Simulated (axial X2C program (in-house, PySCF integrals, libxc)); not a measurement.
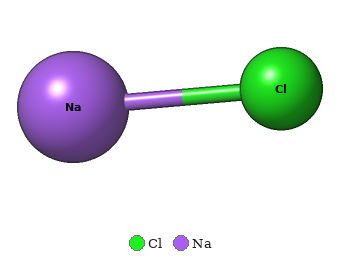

**Figure 1.** The molecule at the reference distance of 2.504 Å.

**Run report: ClNa⁻, relativistic diatomic calculation**

- system: ClNa⁻, single determinant with M_S = 1/2 and |Λ| = 0.
- method: B97-3, spin-free X2C-1e, Cl dyall-av3z, Na dyall-av3z (cores contracted) (axial X2C program (in-house, PySCF integrals, libxc))

**Key numbers**

- outcome: converged; a filled level lies above zero
- bond length rₑ: 2.504 Å
- ωₑ: 268.6 cm⁻¹
- energy at the minimum: −624.18054 hartree
- depth below the fragments: 1.28 eV
- largest ⟨S²⟩ along the curve: 0.75
- hardware: 1 thread of Arm Neoverse V2, 24 GiB of memory available, shared host
- wall time: 3.1 s

**Remarks**

The highest filled level (B97-3, up to 0.52 eV) lies above zero. That is common for anions, where the functional's self-interaction leaves the outer electrons unbound; only the finite basis holds them, so such levels depend on it.

**Input file**
```
{"zs": [17, 11], "q": -1, "bas": ["dyall-av3z", "dyall-av3z"], "levels": ["PBE0", "HF", "B97-3"], "cc": true, "r0": 2.54, "thr": -1.0, "nmax": 90, "npts": 10, "nst": 2, "ntry": 6}
```

The line is the task of a batch: nuclear charges, charge, bases, the levels to run, a first guess of the distance and further settings. This report covers B97-3 without spin-orbit coupling. The log is that of the reference distance 2.504 Å.

The run was one of a batch that the task file lists, launched with:
```bash
python <driver script> task.json out
```

**Log**
```
spin-free X2C-1e  B97-3
basis functions 138  fitting functions 682  grid points 4361
iter        total energy     max residual
   1       -624.180054983     7.72e-03
   2       -624.180496424     7.17e-04
   3       -624.180528816     3.21e-04
   4       -624.180535949     1.44e-04
   5       -624.180539961     1.50e-04
   6       -624.180540720     8.61e-05
   7       -624.180540791     3.64e-05
   8       -624.180540826     1.29e-05
   9       -624.180540833     8.73e-06
  10       -624.180540837     3.12e-06
  11       -624.180540837     3.97e-06
converged
one-electron -950.70557220  Coulomb 329.98142152  exact exchange -11.28058291  xc functional -31.69503186  nuclear repulsion 39.51922462
```

**The points of the curve**

| R (Å) | E (hartree) | dipole (D; origin at the first atom, positive when the second is positive) | highest filled (eV) | lowest empty (eV) |
| --- | --- | --- | --- | --- |
| 2.179 | −624.168827 | −11.33 | 0.52 | 1.39 |
| 2.279 | −624.175764 | −10.92 | 0.49 | 1.38 |
| 2.354 | −624.178654 | −10.64 | 0.47 | 1.38 |
| 2.429 | −624.180111 | −10.35 | 0.44 | 1.37 |
| 2.504 | −624.180541 | −10.06 | 0.41 | 1.36 |
| 2.592 | −624.180073 | −9.74 | 0.38 | 1.35 |
| 2.679 | −624.178897 | −9.41 | 0.34 | 1.35 |
| 2.792 | −624.176728 | −9.01 | 0.28 | 1.34 |
| 2.930 | −624.173557 | −8.53 | 0.21 | 1.33 |
| 3.130 | −624.168628 | −7.87 | 0.10 | 1.32 |

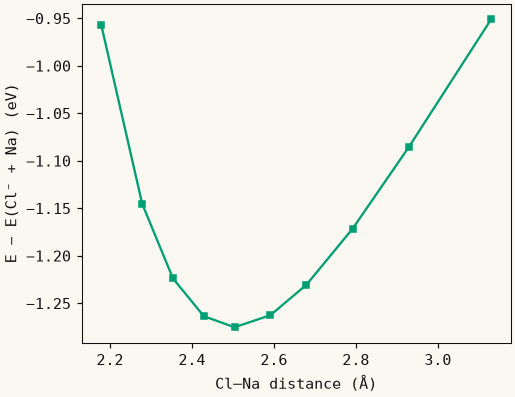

**Figure 2.** Energy at 10 bond lengths, for one set of occupations held fixed; the line joins the points. A polynomial of degree 6 through 9 points gives rₑ = 2.504 Å, ωₑ = 268.6 cm⁻¹, ωₑxₑ = 2.3 cm⁻¹ and Bₑ = 0.1939 cm⁻¹. The minimum lies 1.28 eV below Cl⁻ + Na, each computed as one determinant at the same level.

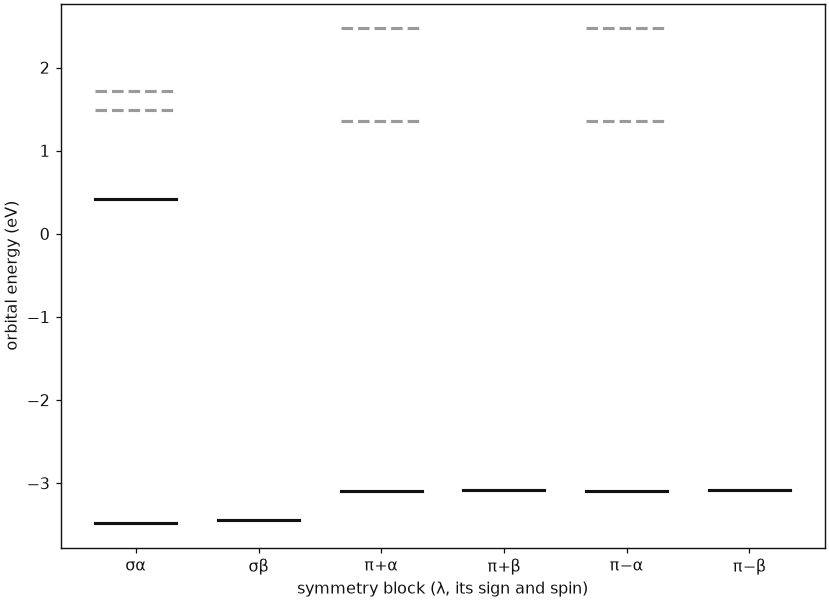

**Figure 3.** Orbital energies near the frontier at 2.50 Å, filled (solid) and empty (dashed); a label such as π−α means λ = −1 and α spin. The highest filled orbital (σα; 66 % Na s, 29 % Na p) lies at 0.41 eV, the lowest empty one (π−α; 100 % Na p) at 1.36 eV. A filled level above zero is held only by the finite basis .
